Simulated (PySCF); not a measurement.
The calculation's input:

```
{"job": {"kind": "uv", "xc": "CAM-B3LYP", "basis": "def2-SVPD", "nstates": 8, "ntriplets": 3}, "charge": 0, "multiplicity": 1}
Si     2.653713     0.764503     0.220681
O      1.428124     0.120756     1.064432
C      0.103457    -0.026809     0.732356
C     -0.719841     1.159455     0.392132
C     -1.629395     0.866058    -0.527795
C     -1.538772    -0.559212    -0.997003
C     -0.425219    -1.141432    -0.149253
C     -0.661778    -1.173251     1.335842
H      2.477925     2.206383     0.027727
H      2.784002     0.144029    -1.100681
H      3.744902     0.435129     1.123298
H     -0.554020     2.111235     0.863475
H     -2.373510     1.538114    -0.918984
H     -2.484938    -1.084620    -0.845518
H     -1.303354    -0.603870    -2.063190
H      0.235129    -1.876616    -0.582751
H     -1.657128    -0.987751     1.711302
H     -0.088058    -1.885784     1.907995
```

Command:

```sh
OMP_NUM_THREADS=1 python probes_run.py task.json out
```

Geometry: GFN2-xTB.

Method: CAM-B3LYP/def2-SVPD, SCF density, gas phase (PySCF).

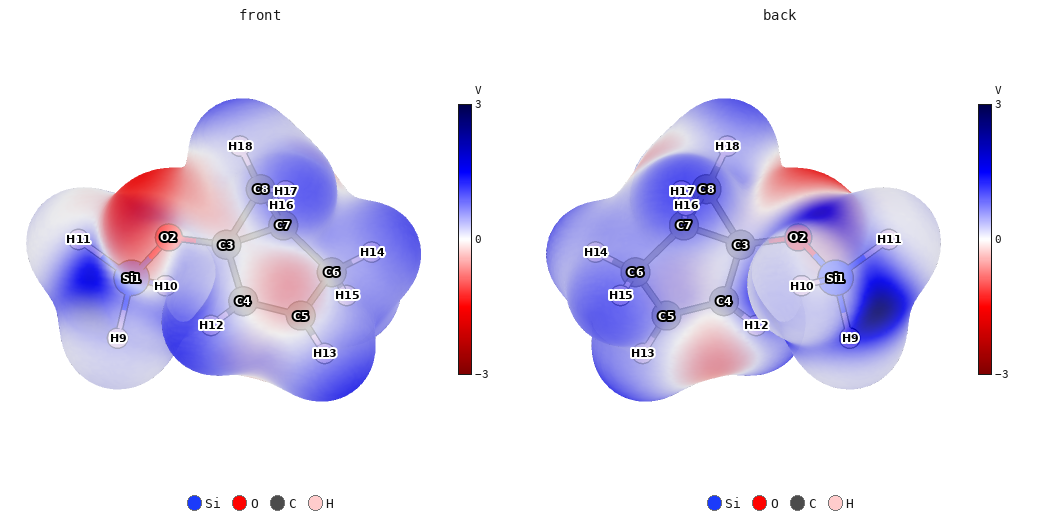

C6H10OSi. The molecular electrostatic potential painted on the density surface at 0.004 e/bohr³, seen from the front and from behind; red is negative and blue positive.

### Where is the surface potential most negative and most positive?

The most negative region (about −1.4 V) lies over O2, the most positive (about +2.3 V) over Si1. O2 is a likely acceptor of a hydrogen bond.

Run time: the TDDFT CAM-B3LYP/def2-SVPD run behind this (18 atoms in its input) took 81 s on one thread of Arm Neoverse V2, with a peak memory of 1.2 GiB. The host was shared, so the time is rough.
